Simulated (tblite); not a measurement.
C2H9NOSi3: geometry relaxation

- system: C2H9NOSi3, SMILES N#CCO[SiH]([SiH3])[SiH3]
- method: GFN2-xTB geometry optimisation, gas phase (tblite 0.8.0)

It belongs to a series of runs on one base structure; here: O inserted into a C-Si bond.

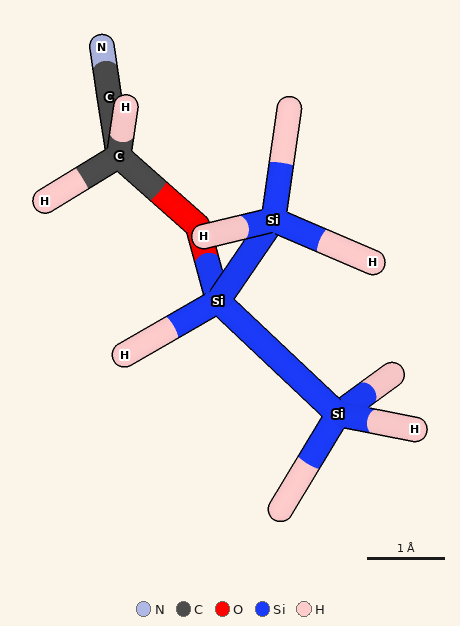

Fig. 1: The input geometry (stick view, seen at a tilt). Bond lengths as drawn: C–C 1.45 Å, C–H 1.11 to 1.13 Å, C–N 1.18 Å, C–O 1.39 Å, H–Si 1.46 to 1.49 Å, O–Si 1.70 Å and Si–Si 2.20 to 2.24 Å.

Input file
```
{"job": {"kind": "relax", "xc": "GFN2-xTB", "basis": "xTB"}, "charge": 0, "multiplicity": 1}
N      3.938600    -1.159200     1.730000
C      3.108300    -0.611600     1.093200
C      2.090800     0.080200     0.331200
O      0.955200    -0.719000     0.266200
Si    -0.333400    -0.030100    -0.596000
Si    -1.930900    -1.603600    -0.697700
Si    -1.209700     1.762000     0.331200
H      1.902500     1.101500     0.717900
H      2.515300     0.144600    -0.713200
H      0.098700     0.310000    -1.943400
H     -1.808000    -2.178600    -2.061800
H     -3.263100    -1.065000    -0.445000
H     -1.671700    -2.611800     0.354100
H     -2.637300     1.518600     0.599900
H     -1.156900     2.910500    -0.599900
H     -0.606000     2.160400     1.621900
```

The first line tells a small driver script what to run in tblite; the rest is the geometry in Å.

Machine: 1 CPU thread, shared host.

Launched with:
```bash
OMP_NUM_THREADS=1 python <driver script> task.json out
```

Log
```
step      E/eV     max force
  0    -571.49122    4.457
  1    -571.08514   16.790
  2    -571.75924    1.219
  3    -571.79008    0.441
  4    -571.84609    1.134
  5    -571.87391    1.181
  6    -571.93331    0.639
  7    -571.96257    0.495
  8    -571.98719    0.554
  9    -572.00255    0.577
 10    -572.01534    0.314
 11    -572.02382    0.235
 12    -572.02919    0.292
 13    -572.03390    0.308
 14    -572.03881    0.183
 15    -572.04253    0.161
 16    -572.04479    0.156
 17    -572.04634    0.088
 18    -572.04795    0.107
 19    -572.04988    0.163
 20    -572.05170    0.176
 21    -572.05322    0.131
 22    -572.05487    0.102
 23    -572.05718    0.147
 24    -572.06028    0.165
 25    -572.06350    0.165
 26    -572.06602    0.126
 27    -572.06801    0.134
 28    -572.07010    0.157
 29    -572.07254    0.135
 30    -572.07524    0.145
 31    -572.07814    0.199
 32    -572.08101    0.190
 33    -572.08333    0.112
 34    -572.08492    0.104
 35    -572.08617    0.086
 36    -572.08766    0.148
 37    -572.08967    0.179
 38    -572.09169    0.144
 39    -572.09298    0.091
 40    -572.09358    0.057
 41    -572.09395    0.053
 42    -572.09440    0.075
 43    -572.09490    0.073
 44    -572.09533    0.070
 45    -572.09570    0.057
 46    -572.09611    0.075
 47    -572.09656    0.113
 48    -572.09693    0.065
 49    -572.09713    0.062
 50    -572.09724    0.030
 51    -572.09736    0.045
 52    -572.09753    0.067
 53    -572.09769    0.049
 54    -572.09777    0.021
 55    -572.09780    0.012
 56    -572.09782    0.019
 57    -572.09786    0.028
 58    -572.09790    0.026
 59    -572.09795    0.014
 60    -572.09799    0.012
 61    -572.09801    0.015
 62    -572.09803    0.016
 63    -572.09805    0.012
 64    -572.09808    0.016
 65    -572.09812    0.015
 66    -572.09815    0.019
 67    -572.09818    0.022
 68    -572.09823    0.021
 69    -572.09830    0.023
 70    -572.09838    0.023
 71    -572.09844    0.019
 72    -572.09847    0.019
 73    -572.09851    0.017
 74    -572.09858    0.028
 75    -572.09869    0.038
 76    -572.09884    0.034
 77    -572.09895    0.021
 78    -572.09901    0.015
 79    -572.09906    0.016
 80    -572.09912    0.021
 81    -572.09923    0.026
 82    -572.09937    0.029
 83    -572.09950    0.034
 84    -572.09961    0.031
 85    -572.09969    0.028
 86    -572.09976    0.024
 87    -572.09981    0.015
 88    -572.09985    0.014
 89    -572.09988    0.013
 90    -572.09991    0.014
 91    -572.09996    0.018
 92    -572.10004    0.027
 93    -572.10020    0.037
 94    -572.10047    0.059
 95    -572.10073    0.049
 96    -572.10107    0.039
 97    -572.10123    0.031
 98    -572.10133    0.021
 99    -572.10141    0.024
100    -572.10159    0.036
101    -572.10180    0.071
102    -572.10215    0.101
103    -572.10263    0.086
104    -572.10309    0.072
105    -572.10290    0.085
106    -572.10325    0.131
107    -572.10345    0.099
108    -572.10360    0.024
109    -572.10372    0.047
110    -572.10406    0.099
111    -572.10449    0.111
112    -572.10502    0.070
113    -572.10543    0.037
114    -572.10568    0.038
115    -572.10585    0.042
116    -572.10603    0.056
117    -572.10631    0.039
118    -572.10685    0.033
119    -572.10714    0.033
120    -572.10746    0.047
121    -572.10765    0.039
122    -572.10785    0.030
123    -572.10789    0.020
124    -572.10794    0.018
125    -572.10797    0.015
126    -572.10800    0.010
```

Trajectory as extended XYZ (Å, eV, eV/Å), 7 of the 127 frames kept, from step=0 to step=126
```
16
Properties=species:S:1:pos:R:3:forces:R:3 step=0 energy=-571.49122
N     3.9386   -1.1592    1.7300   -3.1530   1.9840  -2.4460
C     3.1083   -0.6116    1.0932    3.1290  -1.6700   2.6980
C     2.0908    0.0802    0.3312    0.8400  -0.5190  -0.8080
O     0.9552   -0.7190    0.2662   -1.1960   1.0080  -0.7010
Si   -0.3334   -0.0301   -0.5960    1.1390  -1.5470   0.1290
Si   -1.9309   -1.6036   -0.6977    0.1190  -1.2390  -0.0150
Si   -1.2097    1.7620    0.3312   -0.5930   1.9130   0.9250
H     1.9025    1.1015    0.7179    0.0780  -0.4200  -0.0350
H     2.5153    0.1446   -0.7132   -0.1840   0.3220   0.6370
H     0.0987    0.3100   -1.9434    0.4430   0.0740  -0.3710
H    -1.8080   -2.1786   -2.0618   -0.3590  -0.0480   0.3890
H    -3.2631   -1.0650   -0.4450   -0.0320   0.0140  -0.1400
H    -1.6717   -2.6118    0.3541   -0.2350   0.0090  -0.3340
H    -2.6373    1.5186    0.5999    0.1250   0.0740  -0.0050
H    -1.1569    2.9105   -0.5999   -0.0190  -0.0380   0.2680
H    -0.6060    2.1604    1.6219   -0.1030   0.0850  -0.1910
16
Properties=species:S:1:pos:R:3:forces:R:3 step=21 energy=-572.05322
N     3.8594   -1.2030    1.7582   -0.0110  -0.0210  -0.0110
C     3.1039   -0.6419    1.1111   -0.1270   0.0280  -0.0140
C     2.1443    0.0786    0.2967   -0.0460   0.0020  -0.0370
O     0.9349   -0.6061    0.1833   -0.0580   0.0030  -0.0170
Si   -0.3750   -0.0252   -0.6358   -0.0290  -0.0280  -0.0040
Si   -1.8776   -1.7831   -0.7128    0.0410   0.0250   0.0290
Si   -1.2254    1.9076    0.3522    0.0290  -0.0300  -0.0060
H     1.9803    1.0705    0.7438    0.0430  -0.0010   0.0420
H     2.5826    0.2261   -0.7008    0.0480   0.0070  -0.0120
H     0.1591    0.3325   -1.9788   -0.0370   0.0000   0.0210
H    -1.9596   -2.4499   -2.0186    0.0140   0.0520   0.0510
H    -3.1831   -1.1357   -0.4896    0.0660  -0.0880  -0.0450
H    -1.7545   -2.8476    0.2839    0.0260   0.0220  -0.0010
H    -2.6403    1.6758    0.6541   -0.0110   0.0290   0.0060
H    -1.1671    3.1156   -0.4775    0.0200   0.0050  -0.0200
H    -0.5895    2.2946    1.6190    0.0330  -0.0060   0.0170
16
Properties=species:S:1:pos:R:3:forces:R:3 step=42 energy=-572.09440
N     3.5991   -1.3744    1.7591   -0.0200   0.0290  -0.0310
C     2.9427   -0.7097    1.1012    0.0430  -0.0400   0.0470
C     2.0803    0.1087    0.2735   -0.0080  -0.0080   0.0080
O     0.8635   -0.5374    0.0779    0.0010  -0.0370   0.0130
Si   -0.4810    0.0402   -0.6692    0.0120   0.0020  -0.0510
Si   -1.7883   -1.8619   -0.6841    0.0430  -0.0060  -0.0090
Si   -1.1900    1.9974    0.3620   -0.0030   0.0380   0.0270
H     1.9412    1.0799    0.7718   -0.0390   0.0060  -0.0050
H     2.5828    0.2854   -0.6883   -0.0070   0.0000  -0.0210
H    -0.0441    0.4066   -2.0455   -0.0140   0.0140   0.0280
H    -1.7351   -2.5424   -1.9820   -0.0170  -0.0200   0.0130
H    -3.1792   -1.4330   -0.5045   -0.0190   0.0050  -0.0030
H    -1.5174   -2.8741    0.3377    0.0140   0.0210  -0.0030
H    -2.6034    1.9336    0.7416    0.0030  -0.0090  -0.0280
H    -1.0229    3.1992   -0.4656   -0.0040   0.0000   0.0110
H    -0.4558    2.2909    1.6030    0.0160   0.0060   0.0030
16
Properties=species:S:1:pos:R:3:forces:R:3 step=63 energy=-572.09805
N     3.5895   -1.3718    1.7591   -0.0080   0.0050  -0.0080
C     2.9241   -0.7164    1.1015   -0.0010   0.0010   0.0050
C     2.0573    0.0953    0.2707    0.0050   0.0010   0.0010
O     0.8478   -0.5581    0.0554    0.0070   0.0060  -0.0040
Si   -0.4885    0.0519   -0.6848    0.0050  -0.0050  -0.0030
Si   -1.7749   -1.8638   -0.6912   -0.0110   0.0030   0.0030
Si   -1.1751    2.0094    0.3688    0.0000  -0.0080   0.0030
H     1.8983    1.0623    0.7719   -0.0010  -0.0030  -0.0020
H     2.5665    0.2836   -0.6861   -0.0010   0.0010   0.0020
H    -0.0512    0.4447   -2.0514    0.0000  -0.0020  -0.0020
H    -1.7269   -2.5849   -1.9671    0.0000  -0.0010   0.0020
H    -3.1734   -1.4559   -0.5088    0.0050  -0.0020  -0.0050
H    -1.4673   -2.8385    0.3559   -0.0010   0.0010   0.0050
H    -2.5928    1.9413    0.7297    0.0010   0.0070  -0.0060
H    -0.9977    3.2166   -0.4484   -0.0030   0.0020   0.0040
H    -0.4432    2.2933    1.6134    0.0020  -0.0060   0.0050
16
Properties=species:S:1:pos:R:3:forces:R:3 step=84 energy=-572.09961
N     3.5610   -1.3569    1.7605    0.0200  -0.0080   0.0090
C     2.9119   -0.6953    1.0932   -0.0180   0.0070  -0.0010
C     2.0573    0.1169    0.2508   -0.0050  -0.0090   0.0050
O     0.8657   -0.5551   -0.0042    0.0020  -0.0100  -0.0170
Si   -0.4857    0.0484   -0.7212    0.0040  -0.0040  -0.0050
Si   -1.7785   -1.8631   -0.6800   -0.0030   0.0100   0.0050
Si   -1.1593    1.9855    0.3755   -0.0020  -0.0010   0.0020
H     1.8638    1.0709    0.7646    0.0240   0.0060  -0.0180
H     2.5907    0.3278   -0.6883   -0.0220   0.0080   0.0100
H    -0.0760    0.4473   -2.0945   -0.0070  -0.0030   0.0100
H    -1.7080   -2.6534   -1.9121    0.0060  -0.0030  -0.0050
H    -3.1782   -1.4377   -0.5521    0.0070  -0.0010  -0.0050
H    -1.5030   -2.7790    0.4276   -0.0030  -0.0040   0.0020
H    -2.5913    1.9454    0.6774   -0.0020   0.0080  -0.0020
H    -0.9135    3.2289   -0.3665    0.0030  -0.0020  -0.0030
H    -0.4645    2.1784    1.6580   -0.0050   0.0060   0.0140
16
Properties=species:S:1:pos:R:3:forces:R:3 step=105 energy=-572.10290
N     3.5513   -1.2732    1.7595   -0.0260   0.0170  -0.0430
C     2.9063   -0.6474    1.0540    0.0240  -0.0240   0.0420
C     2.0632    0.1339    0.1714   -0.0090   0.0090  -0.0010
O     0.8967   -0.5638   -0.1258   -0.0280   0.0030   0.0220
Si   -0.5113    0.0398   -0.7253    0.0000   0.0060  -0.0030
Si   -1.7840   -1.8830   -0.6568   -0.0230  -0.0190   0.0130
Si   -1.1349    1.9519    0.4442   -0.0090   0.0540   0.0080
H     1.8336    1.0869    0.6715    0.0000   0.0180  -0.0050
H     2.6252    0.3544   -0.7478   -0.0060  -0.0110  -0.0170
H    -0.2115    0.4907   -2.1103    0.0130  -0.0130  -0.0020
H    -1.5495   -2.8182   -1.7621   -0.0090   0.0160   0.0160
H    -3.1906   -1.4636   -0.7542    0.0580  -0.0190  -0.0070
H    -1.6558   -2.6560    0.5824   -0.0060   0.0150  -0.0250
H    -2.5955    2.0820    0.5018    0.0850  -0.0010   0.0060
H    -0.6138    3.1990   -0.1438   -0.0330  -0.0350   0.0230
H    -0.6371    1.9756    1.8299   -0.0310  -0.0140  -0.0270
16
Properties=species:S:1:pos:R:3:forces:R:3 step=126 energy=-572.10800
N     3.5865   -1.2093    1.7271   -0.0030  -0.0010  -0.0010
C     2.9221   -0.6064    1.0202    0.0080   0.0010   0.0040
C     2.0563    0.1363    0.1267   -0.0010  -0.0030  -0.0030
O     0.8696   -0.5596   -0.0803   -0.0030  -0.0050  -0.0010
Si   -0.5316    0.0411   -0.6987   -0.0020   0.0050   0.0030
Si   -1.7869   -1.8937   -0.6504   -0.0050   0.0010   0.0000
Si   -1.1336    1.9515    0.4866    0.0080  -0.0050  -0.0030
H     1.8626    1.1252    0.5699    0.0020  -0.0070   0.0030
H     2.5825    0.2838   -0.8280    0.0000   0.0040  -0.0030
H    -0.2115    0.4802   -2.0833   -0.0030   0.0020  -0.0010
H    -1.4416   -2.8901   -1.6686    0.0030   0.0040   0.0030
H    -3.1767   -1.4998   -0.9125    0.0100  -0.0020   0.0020
H    -1.7757   -2.5892    0.6384   -0.0030   0.0010   0.0010
H    -2.5726    2.1998    0.3985   -0.0030   0.0010   0.0010
H    -0.4633    3.1792    0.0288   -0.0040   0.0050   0.0000
H    -0.7936    1.8600    1.9139   -0.0040  -0.0030  -0.0050
```

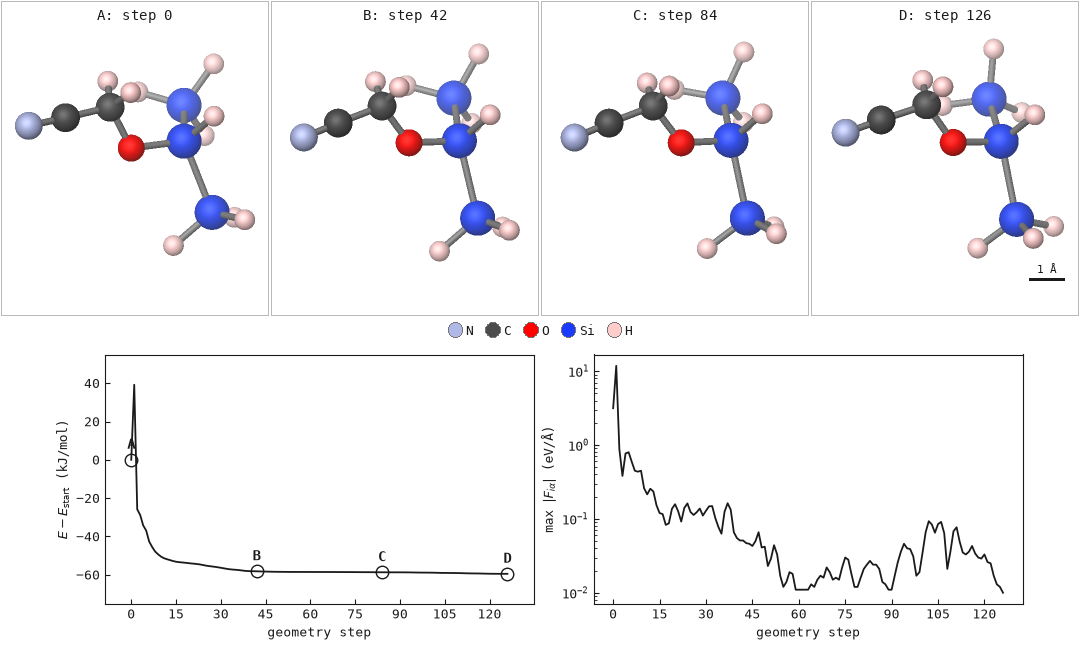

Fig. 2: Frames of the relaxation (ball-and-stick view, seen at a tilt) above the curves, on which the letters mark them (steps are counted from 0).

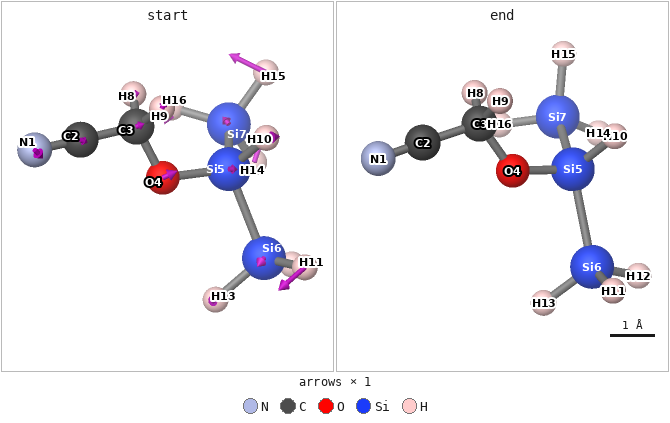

Fig. 3: Before (left) and after (right) the relaxation, at one scale (ball-and-stick view, seen at a tilt). The pink arrows give the displacements, at true length. The atom that moves furthest after the best rigid fit is H15 (0.97 Å). Largest moves by element: H 0.97 Å, O 0.39 Å, N 0.36 Å, Si 0.33 Å, C 0.21 Å. Distances before and after: Si5–Si7 2.200 → 2.327 Å, Si5–Si6 2.245 → 2.307 Å, O4–Si5 1.697 → 1.645 Å, N1–C2 1.181 → 1.142 Å. Among the angles that change: Si6–Si5–Si7 107.9° → 122.5°, C3–O4–Si5 114.3° → 126.9°, Si5–Si6–H11 104.7° → 115.3°. The energy falls by 59.5 kJ/mol in 126 geometry steps. Largest force component: 3.2 eV/Å at the start, 0.01 eV/Å at the end. (Atoms are counted from 1 in the order of the input.)

Summary

```tsv
quantity	value
outcome	converged
total energy	−572.1080 eV
wall time	1.1 s
peak memory	0.18 GiB
```

Hardware: one thread of Arm Neoverse V1. The machine was shared with other jobs.
